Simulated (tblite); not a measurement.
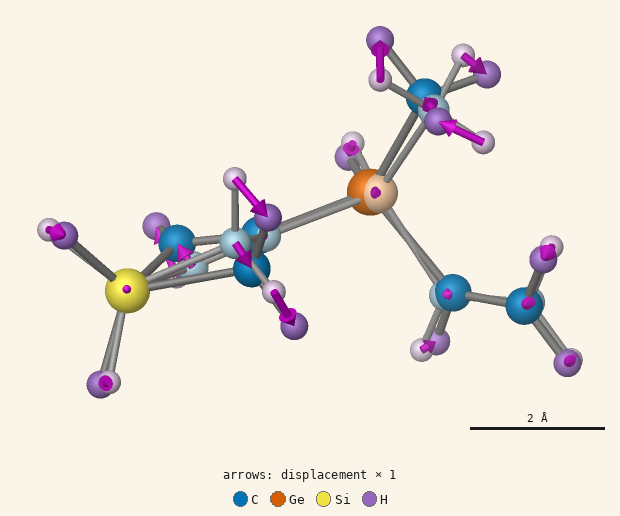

This is a relaxation of C$_{6}$H$_{12}$GeSi. The starting structure is drawn faded, the final one solid; purple arrows show the displacements, at their true length. The two geometries are superimposed by the best rigid fit.

Style: ball-and-stick. Shown at a tilt.

All numbers below come from GFN2-xTB geometry optimisation, gas phase (tblite 0.8.0). 

Atoms of which element are displaced furthest, and by how much?

Answer. Hydrogen: up to 0.98 Å, against 0.46 Å for carbon.

Describe the change and its energy.

Answer. Over 146 geometry steps the energy falls by 0.973 eV. The largest move after the best rigid fit is that of an H atom, 0.98 Å. By element the largest moves are H 0.98 Å, C 0.46 Å, Ge 0.17 Å, Si 0.09 Å. Near-neighbour distances that change, for instance: C–Si 1.826 → 1.925 Å, C–Si 1.792 → 1.886 Å, C–Ge 1.878 → 1.962 Å, C–C 1.443 → 1.511 Å. Bond angles that change, for instance: Si–C–H 129.9° → 138.9°, C–C–C 96.1° → 104.8°, Ge–C–H 125.1° → 116.5°. Among other motions, torsion angles change about C–Ge by about 35°, C–Ge by about 30°. Cost: 2.3 s on 1 thread of Arm Neoverse N1, with other jobs on the host.
